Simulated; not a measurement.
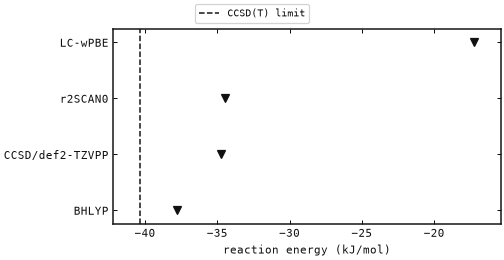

Electronic reaction energy of TiClF₃ ([F][Ti]([F])([F])[Cl]) + CH₃ClF₂Si (C[Si](F)(F)Cl) → TiCl₂F₂ ([F][Ti]([F])([Cl])[Cl]) + CH₃F₃Si (C[Si](F)(F)F) (SMILES in brackets) at several levels (functionals in def2-TZVPP unless a basis is named), isolated molecules at PBE0-D4 triple-zeta geometries, minima by their frequencies, no zero-point or thermal terms. The line is frozen-core CCSD(T) at the basis limit (MP2 extrapolated from triple and quadruple zeta, plus CCSD(T) less MP2 in a smaller set). The distance of CCSD/def2-TZVPP to the limit includes basis error.

What do zero-point energy and temperature add?

Answer. Zero-point change 0.9 kJ/mol; at 298.15 K and 1 bar the CCSD(T) limit plus thermal terms gives an enthalpy of reaction of −39.5 and a free energy of −37.7 kJ/mol (harmonic PBE0-D4 modes, ideal gas).

Give the values.

Answer.
| level | kJ/mol | less CCSD(T) limit |
| --- | --- | --- |
| LC-wPBE | −17.2 | 23.1 |
| r2SCAN0 | −34.5 | 5.9 |
| CCSD/def2-TZVPP | −34.7 | 5.6 |
| BHLYP | −37.8 | 2.6 |
| CCSD(T) limit | −40.4 | 0.0 |

Known limits of this run: no scalar relativity up to krypton; outer-core shells are correlated without core-valence functions, which makes the correlated values less sure.
